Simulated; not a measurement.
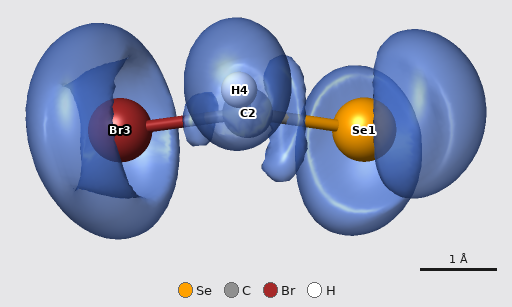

Figure 1: CHBrSe (SMILES [Se]=CBr). Isosurface of the electron localisation function at 0.8 (blue), seen from one side. Only the valence region is drawn (cores and ρ < 0.01 e/Å³ removed).

Geometry: PBE0-D4/def2-TZVP.

Computed with RKS PBE0-D4/def2-TZVPP.

> Where are the electrons localised?

The surface consists of one region between bonded Br–C atoms (shared pairs), one region between bonded C–Se atoms (shared pairs), one region around a hydrogen nucleus, one ring or bowl of non-bonding electrons around Br and two lobes on Se, pointing away from the bonds (lone pairs, which may merge into one lobe).

Values along some short contacts:
C–Se (1.74 Å): the ELF peaks at about 0.90 between the atoms: localised, covalent bonding. C–Br (1.88 Å): the ELF peaks at about 0.85 between the atoms, as expected for localised, covalent bonding.

Cost: the PBE0-D4/def2-TZVPP single point behind this (4 atoms in its input) took 2.4 s of wall time on 2 threads of Arm Neoverse V1. Launch command: `dft run in.yaml --threads 2 --pin off --events-out ev --progress --plain --max-ram 4352MiB`. The host was shared, and the program was a development build.
